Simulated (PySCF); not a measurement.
# C3H7ClSi: core binding energies at several levels of theory, part 2 of 4

PySCF 2.14.0. Atoms count from 0. Earlier steps stand in the parts before.

## (5) Core-electron binding energies: PBE0, X2C

Job settings and geometry (Å):

```
{"job": {"kind": "xps", "xc": "PBE0"}, "charge": 0, "multiplicity": 1}
C      1.708992    -0.755221    -0.323438
Si     0.226326    -0.065923     0.558049
Cl     0.491272    -0.048265     2.610798
C     -0.877096     1.217635    -0.165703
C     -1.496698    -0.214069    -0.072081
H      2.594530    -0.125064    -0.152087
H      1.935774    -1.774423     0.022095
H      1.504284    -0.786069    -1.404517
H     -1.327131     1.977470     0.483096
H     -0.684569     1.599867    -1.175290
H     -1.695827    -0.722320    -1.023189
H     -2.324531    -0.330789     0.636415
```

With the program's defaults for keys left out, this is: delta-SCF UKS PBE0, pcX-2 on the ionised atom, pcseg-1 elsewhere, spin-free X2C.

The log of the run:

```text
ground state, core basis on atom 0 (C), 144 functions
  cycle   1  E = -869.59564896  |g| = 4.37e-01
  cycle   2  E = -869.58075811  |g| = 4.97e-01
  cycle   3  E = -869.64749344  |g| = 5.62e-02
  cycle   4  E = -869.64830617  |g| = 2.06e-02
  cycle   5  E = -869.64842005  |g| = 4.06e-03
  cycle   6  E = -869.64842483  |g| = 9.20e-04
  cycle   7  E = -869.64842579  |g| = 1.78e-04
  E(ground) = -869.64816732 Eh
hole in C 1s of atom 0
  cycle   1  E = -858.42015608  |g| = 1.51e+00
  cycle   2  E = -858.04450674  |g| = 1.59e+00
  cycle   3  E = -858.94396392  |g| = 2.83e-01
  cycle   4  E = -858.96977643  |g| = 1.48e-01
  cycle   5  E = -858.98224970  |g| = 2.43e-02
  cycle   6  E = -858.98254913  |g| = 7.97e-03
  cycle   7  E = -858.98259035  |g| = 2.07e-03
  cycle   8  E = -858.98259515  |g| = 8.78e-04
  cycle   9  E = -858.98259549  |g| = 3.40e-04
  E(ion) = -858.98236024 Eh   <S^2> = 0.7628   hole on atom = 1.000   binding energy = 290.231 eV
ground state, core basis on atom 1 (Si), 155 functions
  cycle   1  E = -869.72140416  |g| = 2.10e-01
  cycle   2  E = -869.72141575  |g| = 3.83e-02
  cycle   3  E = -869.72141127  |g| = 3.38e-02
  cycle   4  E = -869.72167975  |g| = 4.01e-03
  cycle   5  E = -869.72168363  |g| = 9.72e-04
  cycle   6  E = -869.72168462  |g| = 6.47e-05
  E(ground) = -869.72162081 Eh
hole in Si 1s of atom 1
  cycle   1  E = -800.84043927  |g| = 4.39e+00
  cycle   2  E = -800.98566888  |g| = 2.07e+00
  cycle   3  E = -801.51293697  |g| = 8.34e-01
  cycle   4  E = -801.88666811  |g| = 2.64e-01
  cycle   5  E = -801.92492329  |g| = 5.98e-02
  cycle   6  E = -801.92653320  |g| = 2.35e-02
  cycle   7  E = -801.92681306  |g| = 5.05e-03
  cycle   8  E = -801.92683156  |g| = 1.11e-03
  cycle   9  E = -801.92683078  |g| = 3.89e-04
  E(ion) = -801.92679868 Eh   <S^2> = 0.7521   hole on atom = 1.000   binding energy = 1844.791 eV
hole in Si 2p of atom 1
  cycle   1  E = -865.45156263  |g| = 1.24e+00
  cycle   2  E = -865.29021888  |g| = 1.15e+00
  cycle   3  E = -865.73688708  |g| = 2.91e-01
  cycle   4  E = -865.78573909  |g| = 6.61e-02
  cycle   5  E = -865.78776461  |g| = 2.82e-02
  cycle   6  E = -865.78819062  |g| = 5.18e-03
  cycle   7  E = -865.78820542  |g| = 1.18e-03
  cycle   8  E = -865.78820560  |g| = 5.71e-04
  cycle   9  E = -865.78820641  |g| = 1.90e-04
  E(ion) = -865.78818869 Eh   <S^2> = 0.7527   hole on atom = 1.002   binding energy = 107.034 eV
  2p3/2 = 106.768 eV   2p1/2 = 107.388 eV
ground state, core basis on atom 2 (Cl), 155 functions
  cycle   1  E = -869.83455867  |g| = 3.24e-01
  cycle   2  E = -869.83463853  |g| = 3.68e-02
  cycle   3  E = -869.83459522  |g| = 3.18e-02
  cycle   4  E = -869.83484339  |g| = 6.66e-03
  cycle   5  E = -869.83485452  |g| = 1.60e-03
  cycle   6  E = -869.83485445  |g| = 1.66e-04
  E(ground) = -869.83435751 Eh
hole in Cl 1s of atom 2
  cycle   1  E = -764.75502983  |g| = 5.51e+00
  cycle   2  E = -765.42178994  |g| = 1.99e+00
  cycle   3  E = -765.86256279  |g| = 5.75e-01
  cycle   4  E = -765.96861370  |g| = 2.58e-01
  cycle   5  E = -766.00440244  |g| = 7.67e-02
  cycle   6  E = -766.00728975  |g| = 1.33e-02
  cycle   7  E = -766.00737748  |g| = 4.71e-03
  cycle   8  E = -766.00738893  |g| = 5.57e-04
  cycle   9  E = -766.00738935  |g| = 1.41e-04
  E(ion) = -766.00691181 Eh   <S^2> = 0.7512   hole on atom = 1.000   binding energy = 2825.289 eV
hole in Cl 2p of atom 2
  cycle   1  E = -861.80615791  |g| = 1.66e+00
  cycle   2  E = -861.94421657  |g| = 1.11e+00
  cycle   3  E = -862.24447315  |g| = 2.15e-01
  cycle   4  E = -862.26321124  |g| = 1.24e-01
  cycle   5  E = -862.27183421  |g| = 2.22e-02
  cycle   6  E = -862.27206941  |g| = 6.39e-03
  cycle   7  E = -862.27209111  |g| = 7.59e-04
  cycle   8  E = -862.27209135  |g| = 2.93e-04
  E(ion) = -862.27160776 Eh   <S^2> = 0.7524   hole on atom = 1.001   binding energy = 205.793 eV
  2p3/2 = 205.152 eV   2p1/2 = 206.797 eV
ground state, core basis on atom 3 (C), 144 functions
  cycle   1  E = -869.65081230  |g| = 6.01e-02
  cycle   2  E = -869.65078422  |g| = 2.35e-02
  cycle   3  E = -869.65081387  |g| = 2.10e-02
  cycle   4  E = -869.65093623  |g| = 2.30e-03
  cycle   5  E = -869.65093642  |g| = 3.90e-04
  E(ground) = -869.65047137 Eh
hole in C 1s of atom 3
  cycle   1  E = -858.43119839  |g| = 1.52e+00
  cycle   2  E = -857.91939600  |g| = 1.72e+00
  cycle   3  E = -858.97662953  |g| = 2.67e-01
  cycle   4  E = -859.00519607  |g| = 7.29e-02
  cycle   5  E = -859.00787068  |g| = 2.21e-02
  cycle   6  E = -859.00814345  |g| = 3.56e-03
  cycle   7  E = -859.00815656  |g| = 1.80e-03
  cycle   8  E = -859.00816031  |g| = 8.74e-04
  cycle   9  E = -859.00815941  |g| = 3.32e-04
  E(ion) = -859.00774535 Eh   <S^2> = 0.7653   hole on atom = 1.000   binding energy = 289.603 eV
```

It took 38 s on 1 thread of Arm Neoverse V2, shared host; peak memory 0.6 GiB.

Binding energies by hole, beside the orbital energy of the ground state; the difference holds orbital relaxation and, for a density functional, its self-interaction error:

```tsv
hole	stands for	environment	ΔSCF (eV; 2p as the shell's mean)	−ε (eV)	⟨S²⟩
C1s on C0	C0	methyl carbon bonded to Si	290.23	278.6	0.763
Si1s on Si1	Si1	silicon bonded to 3 C, Cl, in a 3-membered ring	1844.79	1807.3	0.752
Si2p on Si1	Si1	silicon bonded to 3 C, Cl, in a 3-membered ring	106.97	100.2	0.753
Cl1s on Cl2	Cl2	chlorine bonded to Si	2825.29	2776.9	0.751
Cl2p on Cl2	Cl2	chlorine bonded to Si	205.70	197.3	0.752
C1s on C3	C3, C4	three-membered-ring carbon	289.60	278.3	0.765
```

Each hole run stands for the others of its class of like atoms.

With the spin-orbit splitting: Si1 2p3/2 106.77, 2p1/2 107.39 eV; Cl2 2p3/2 205.15, 2p1/2 206.80 eV. The table gives each 2p level as the mean over the whole 2p shell (two parts 2p3/2, one part 2p1/2), which differs a little from the single hole in the log.

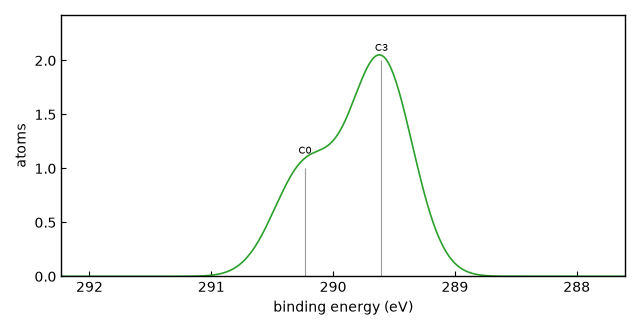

The C1s photoelectron lines, weighted by the number of atoms. Lines are broadened to a width of 0.60 eV (Gaussian).

## (6) Core-electron binding energies: PBE, X2C

Same as in step 5 but for these lines:

```diff
@@ -1,2 +1,2 @@
-{"job": {"kind": "xps", "xc": "PBE0"}, "charge": 0, "multiplicity": 1}
+{"job": {"kind": "xps", "xc": "PBE"}, "charge": 0, "multiplicity": 1}
 C      1.708992    -0.755221    -0.323438
```

With the program's defaults for keys left out, this is: delta-SCF UKS PBE, pcX-2 on the ionised atom, pcseg-1 elsewhere, spin-free X2C.

The log of the run:

```text
ground state, core basis on atom 0 (C), 144 functions
  cycle   1  E = -869.45801856  |g| = 6.31e-01
  cycle   2  E = -869.26048204  |g| = 1.03e+00
  cycle   3  E = -869.56158619  |g| = 1.51e-01
  cycle   4  E = -869.56838310  |g| = 3.73e-02
  cycle   5  E = -869.56870274  |g| = 1.33e-02
  cycle   6  E = -869.56875311  |g| = 2.75e-03
  cycle   7  E = -869.56875306  |g| = 8.69e-04
  cycle   8  E = -869.56875591  |g| = 2.47e-04
  E(ground) = -869.56836671 Eh
hole in C 1s of atom 0
  cycle   1  E = -858.35334179  |g| = 1.52e+00
  cycle   2  E = -857.21954054  |g| = 2.08e+00
  cycle   3  E = -858.79986949  |g| = 4.58e-01
  cycle   4  E = -858.82655620  |g| = 3.86e-01
  cycle   5  E = -858.91408621  |g| = 7.69e-02
  cycle   6  E = -858.91684463  |g| = 3.44e-02
  cycle   7  E = -858.91760828  |g| = 5.26e-03
  cycle   8  E = -858.91762523  |g| = 1.99e-03
  cycle   9  E = -858.91762729  |g| = 2.73e-04
  E(ion) = -858.91727523 Eh   <S^2> = 0.7605   hole on atom = 1.000   binding energy = 289.831 eV
ground state, core basis on atom 1 (Si), 155 functions
  cycle   1  E = -869.64178610  |g| = 2.69e-01
  cycle   2  E = -869.64152039  |g| = 6.01e-02
  cycle   3  E = -869.64096138  |g| = 6.88e-02
  cycle   4  E = -869.64213100  |g| = 1.20e-02
  cycle   5  E = -869.64216973  |g| = 3.69e-03
  cycle   6  E = -869.64217230  |g| = 3.69e-04
  E(ground) = -869.64205176 Eh
hole in Si 1s of atom 1
  cycle   1  E = -800.79690419  |g| = 4.42e+00
  cycle   2  E = -800.18814683  |g| = 2.61e+00
  cycle   3  E = -800.81816114  |g| = 1.27e+00
  cycle   4  E = -801.75080499  |g| = 4.94e-01
  cycle   5  E = -801.87062506  |g| = 1.96e-01
  cycle   6  E = -801.88809728  |g| = 8.35e-02
  cycle   7  E = -801.89157672  |g| = 2.46e-02
  cycle   8  E = -801.89199040  |g| = 6.76e-03
  cycle   9  E = -801.89201435  |g| = 2.04e-03
  cycle  10  E = -801.89201743  |g| = 3.81e-04
  E(ion) = -801.89193599 Eh   <S^2> = 0.7516   hole on atom = 1.000   binding energy = 1843.575 eV
hole in Si 2p of atom 1
  cycle   1  E = -865.38345916  |g| = 1.25e+00
  cycle   2  E = -864.75004100  |g| = 1.56e+00
  cycle   3  E = -865.59353391  |g| = 4.53e-01
  cycle   4  E = -865.71104945  |g| = 1.43e-01
  cycle   5  E = -865.71924663  |g| = 7.92e-02
  cycle   6  E = -865.72263170  |g| = 1.71e-02
  cycle   7  E = -865.72281054  |g| = 4.38e-03
  cycle   8  E = -865.72282243  |g| = 1.71e-03
  cycle   9  E = -865.72282335  |g| = 2.60e-04
  E(ion) = -865.72276099 Eh   <S^2> = 0.7516   hole on atom = 1.002   binding energy = 106.649 eV
  2p3/2 = 106.366 eV   2p1/2 = 106.995 eV
ground state, core basis on atom 2 (Cl), 155 functions
  cycle   1  E = -869.75599724  |g| = 4.14e-01
  cycle   2  E = -869.75562917  |g| = 6.69e-02
  cycle   3  E = -869.75425902  |g| = 8.93e-02
  cycle   4  E = -869.75647528  |g| = 1.85e-02
  cycle   5  E = -869.75655872  |g| = 6.18e-03
  cycle   6  E = -869.75656544  |g| = 7.96e-04
  cycle   7  E = -869.75656655  |g| = 1.57e-04
  E(ground) = -869.75589647 Eh
hole in Cl 1s of atom 2
  cycle   1  E = -764.72242208  |g| = 5.56e+00
  cycle   2  E = -764.70456051  |g| = 2.50e+00
  cycle   3  E = -765.15465535  |g| = 1.25e+00
  cycle   4  E = -765.82508713  |g| = 5.15e-01
  cycle   5  E = -765.93971378  |g| = 2.84e-01
  cycle   6  E = -765.98219571  |g| = 6.08e-02
  cycle   7  E = -765.98391680  |g| = 2.58e-02
  cycle   8  E = -765.98426413  |g| = 2.51e-03
  cycle   9  E = -765.98426879  |g| = 1.04e-03
  cycle  10  E = -765.98426886  |g| = 1.20e-04
  E(ion) = -765.98363898 Eh   <S^2> = 0.7509   hole on atom = 1.000   binding energy = 2823.787 eV
hole in Cl 2p of atom 2
  cycle   1  E = -861.74105920  |g| = 1.67e+00
  cycle   2  E = -861.37974435  |g| = 1.54e+00
  cycle   3  E = -862.02286449  |g| = 5.39e-01
  cycle   4  E = -862.17511972  |g| = 2.48e-01
  cycle   5  E = -862.20677591  |g| = 8.22e-02
  cycle   6  E = -862.21008960  |g| = 3.00e-02
  cycle   7  E = -862.21057346  |g| = 3.36e-03
  cycle   8  E = -862.21057842  |g| = 1.19e-03
  cycle   9  E = -862.21057892  |g| = 2.66e-04
  E(ion) = -862.20994393 Eh   <S^2> = 0.7514   hole on atom = 1.001   binding energy = 205.336 eV
  2p3/2 = 204.667 eV   2p1/2 = 206.328 eV
ground state, core basis on atom 3 (C), 144 functions
  cycle   1  E = -869.57070331  |g| = 7.37e-02
  cycle   2  E = -869.57048504  |g| = 3.57e-02
  cycle   3  E = -869.57028892  |g| = 4.40e-02
  cycle   4  E = -869.57082903  |g| = 5.09e-03
  cycle   5  E = -869.57083540  |g| = 1.19e-03
  cycle   6  E = -869.57083602  |g| = 1.21e-04
  E(ground) = -869.57019095 Eh
hole in C 1s of atom 3
  cycle   1  E = -858.36347565  |g| = 1.53e+00
  cycle   2  E = -857.16208826  |g| = 2.16e+00
  cycle   3  E = -858.87533304  |g| = 3.70e-01
  cycle   4  E = -858.91969994  |g| = 1.89e-01
  cycle   5  E = -858.93925974  |g| = 5.82e-02
  cycle   6  E = -858.94117459  |g| = 1.25e-02
  cycle   7  E = -858.94125446  |g| = 4.45e-03
  cycle   8  E = -858.94126529  |g| = 1.04e-03
  cycle   9  E = -858.94126663  |g| = 3.12e-04
  E(ion) = -858.94068670 Eh   <S^2> = 0.7623   hole on atom = 1.000   binding energy = 289.244 eV
```

Wall time 20 s (1 thread of Arm Neoverse V2, shared host); peak memory 0.54 GiB.

Binding energies by hole, beside the orbital energy of the ground state; the difference holds orbital relaxation and, for a density functional, its self-interaction error:

```tsv
hole	stands for	environment	ΔSCF (eV; 2p as the shell's mean)	−ε (eV)	⟨S²⟩
C1s on C0	C0	methyl carbon bonded to Si	289.83	269.3	0.761
Si1s on Si1	Si1	silicon bonded to 3 C, Cl, in a 3-membered ring	1843.57	1784.1	0.752
Si2p on Si1	Si1	silicon bonded to 3 C, Cl, in a 3-membered ring	106.58	94.6	0.752
Cl1s on Cl2	Cl2	chlorine bonded to Si	2823.79	2748.2	0.751
Cl2p on Cl2	Cl2	chlorine bonded to Si	205.22	190.0	0.751
C1s on C3	C3, C4	three-membered-ring carbon	289.24	269.1	0.762
```

Each hole run stands for the others of its class of like atoms.

With the spin-orbit splitting: Si1 2p3/2 106.37, 2p1/2 107.00 eV; Cl2 2p3/2 204.67, 2p1/2 206.33 eV. The table gives each 2p level as the mean over the whole 2p shell (two parts 2p3/2, one part 2p1/2), which differs a little from the single hole in the log.

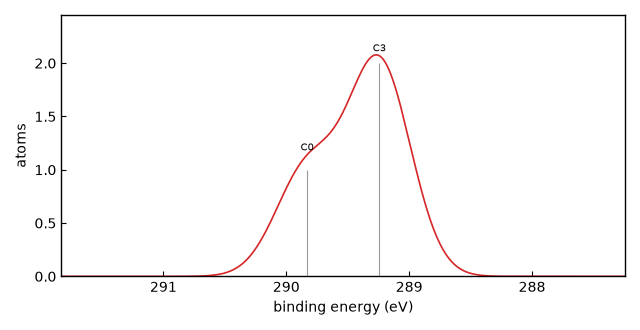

The C1s photoelectron lines, weighted by the number of atoms. Lines are broadened to a width of 0.60 eV (Gaussian).

[end of part 2 of 4]
